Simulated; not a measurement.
The calculation's input:

```
crystal:
  periodic: [false, false, false]
  atoms:
    - {symbol: C, position_ang: [-0.520721, 0.533748, 1.633883]}
    - {symbol: C, position_ang: [0.477558, 0.307227, 0.499954]}
    - {symbol: C, position_ang: [1.325469, -0.931824, 0.781508]}
    - {symbol: Mg, position_ang: [-0.437613, 0.264998, -1.402580]}
    - {symbol: N, position_ang: [-1.262385, 0.226898, -3.106332]}
    - {symbol: H, position_ang: [-0.018069, 0.585646, 2.611691]}
    - {symbol: H, position_ang: [-1.087876, 1.462987, 1.518721]}
    - {symbol: H, position_ang: [-1.250107, -0.280951, 1.706926]}
    - {symbol: H, position_ang: [1.155367, 1.172576, 0.480342]}
    - {symbol: H, position_ang: [2.116632, -1.080368, 0.039641]}
    - {symbol: H, position_ang: [1.816818, -0.871434, 1.764565]}
    - {symbol: H, position_ang: [0.722466, -1.846834, 0.795774]}
    - {symbol: H, position_ang: [-0.923114, -0.249802, -3.929026]}
    - {symbol: H, position_ang: [-2.127325, 0.678030, -3.366263]}
basis:
  gaussian: {orbitals: def2-TZVPP}
hamiltonian: {xc: pbe0, dispersion: d4}
output: {orbitals: {seedname: orbitals}}
```

Launched as:

```sh
dft run in.yaml --threads 4 --pin off --events-out ev --progress --plain --max-ram 10444MiB
```

Geometry: PBE0-D4/def2-TZVP.

Method: RKS PBE0-D4/def2-TZVPP.

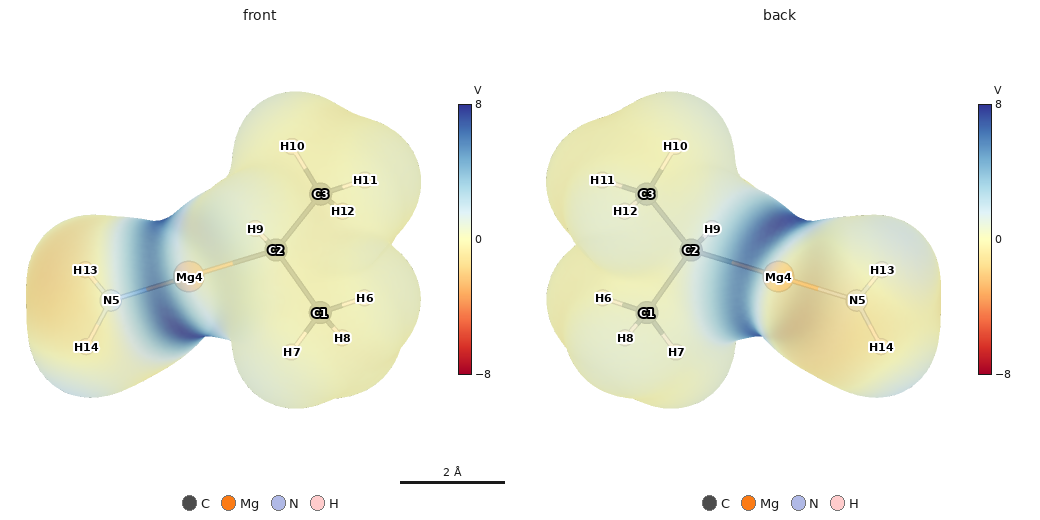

C₃H₉MgN (SMILES C[CH](C)[Mg][NH2]). The molecular electrostatic potential painted on the density surface at 0.004 e/bohr³, seen from the front and from behind; red is negative and blue positive.

### Where is the surface potential most negative and most positive?

The most negative region (about −1.7 V) lies over N5, the most positive (about +7.4 V) over Mg4. N5 is a likely acceptor of a hydrogen bond.

Time and hardware: a run of the PBE0-D4/def2-TZVPP single point behind this (14 atoms in its input) took 1.4 s (wall time) on 4 threads of AMD EPYC 9R45. The host was shared with other jobs. The program was a development build.
